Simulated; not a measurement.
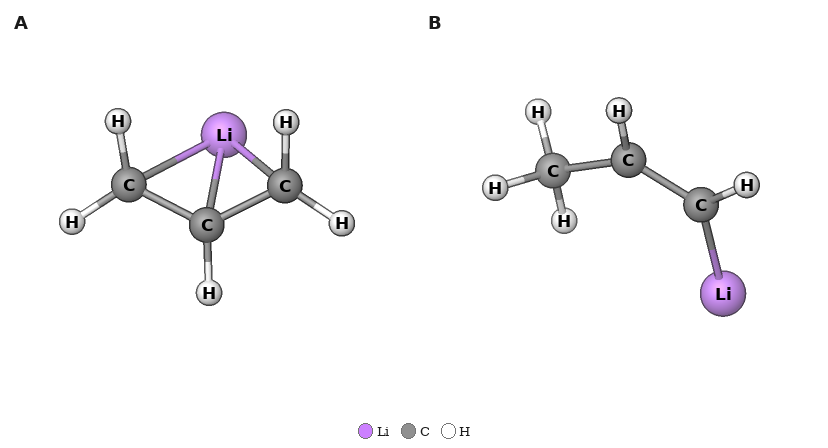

2 stationary structures of one formula. Geometries: PBE0-D4/def2-TZVP. Electronic energies: RHF-CCSD(T) (frozen core)/def2-TZVPP, without zero-point energy. No frequency run is at hand to confirm each as a minimum. Each is one conformer, not always the lowest.

> Rank them by energy, lowest first.

A is lowest; B lies 14.2 kcal/mol above it.

Give E(B) − E(A) in kcal/mol at these levels too: r2SCAN-D4/def2-TZVPP; PBE0-D4/def2-TZVP; PBE-D4/def2-TZVPP; ωB97M-V/def2-TZVPP; B3LYP-D4/def2-TZVPP; PBE0-D4/def2-TZVPP; RHF-CCSD(T) (frozen core)/def2-TZVPP.

```json
{"level": "r2SCAN-D4/def2-TZVPP", "E(B) − E(A) (kcal/mol)": "+19.4"}
{"level": "PBE0-D4/def2-TZVP", "E(B) − E(A) (kcal/mol)": "+18.3"}
{"level": "PBE-D4/def2-TZVPP", "E(B) − E(A) (kcal/mol)": "+18.9"}
{"level": "ωB97M-V/def2-TZVPP", "E(B) − E(A) (kcal/mol)": "+16.0"}
{"level": "B3LYP-D4/def2-TZVPP", "E(B) − E(A) (kcal/mol)": "+16.8"}
{"level": "PBE0-D4/def2-TZVPP", "E(B) − E(A) (kcal/mol)": "+18.4"}
{"level": "RHF-CCSD(T) (frozen core)/def2-TZVPP", "E(B) − E(A) (kcal/mol)": "+14.2"}
```

Timing: 14 timed runs behind this (inputs of 9 atoms) took 2 to 27 s of wall time each (median 3.3 s), on 2 threads of Intel Xeon Platinum 8259CL. The hosts were shared with other jobs. The program was a development build.
